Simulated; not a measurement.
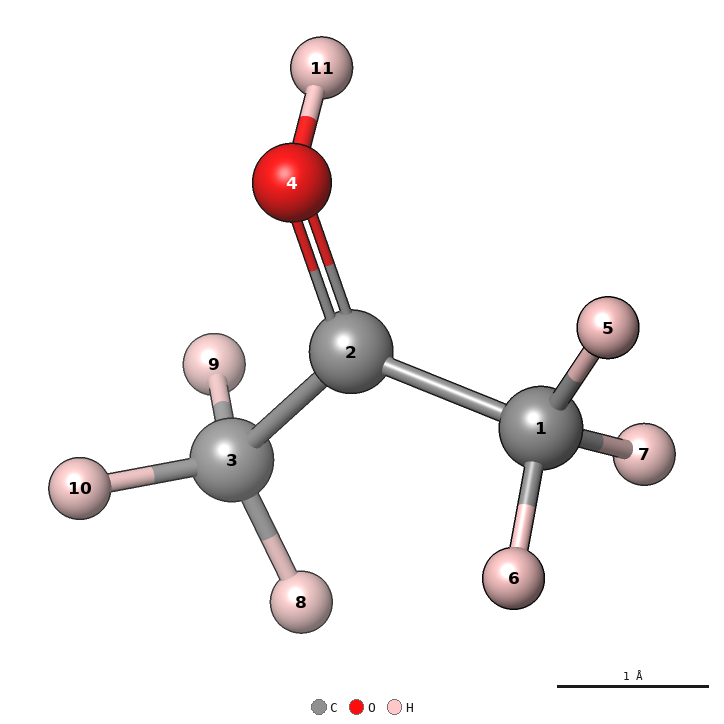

Source: calculation with the program.

Orthographic view. Distant atoms are faded towards the background colour. Charge +1, singlet. Geometry: moved along internal coordinates away from the minimum.

Write a MOL file (V2000) with the atoms in numerical order, bonds sorted by atom number with the orders drawn, and coordinates in the frame of the picture: x right, y up, z towards the viewer, origin at the mean position.

```
C3H7O
                    3D

 11 10  0  0  0  0  0  0  0  0999 V2000
    1.1200   -0.2400    0.7200 C   0  0  0  0  0  0  0  0  0  0  0  0
   -0.1400    0.2600    0.1800 C   0  0  0  0  0  0  0  0  0  0  0  0
   -0.9300   -0.4500   -0.8200 C   0  0  0  0  0  0  0  0  0  0  0  0
   -0.5300    1.3800    0.6400 O   0  0  0  0  0  0  0  0  0  0  0  0
    1.5600    0.4200    1.4500 H   0  0  0  0  0  0  0  0  0  0  0  0
    0.9300   -1.2400    1.1400 H   0  0  0  0  0  0  0  0  0  0  0  0
    1.8000   -0.4200   -0.1300 H   0  0  0  0  0  0  0  0  0  0  0  0
   -0.4700   -1.4000   -1.1100 H   0  0  0  0  0  0  0  0  0  0  0  0
   -1.0500    0.1800   -1.7100 H   0  0  0  0  0  0  0  0  0  0  0  0
   -1.9400   -0.6400   -0.4300 H   0  0  0  0  0  0  0  0  0  0  0  0
   -0.3400    2.1400    0.0700 H   0  0  0  0  0  0  0  0  0  0  0  0
  1  2  1  0
  1  5  1  0
  1  6  1  0
  1  7  1  0
  2  3  1  0
  2  4  2  0
  3  8  1  0
  3  9  1  0
  3 10  1  0
  4 11  1  0
M  CHG  1   4   1
M  END
```

Timing: the PBE-D4/def2-TZVPP run behind this (11 atoms in its input) took 1.5 s of wall time on 4 threads (processor not recorded). The program was a development build.
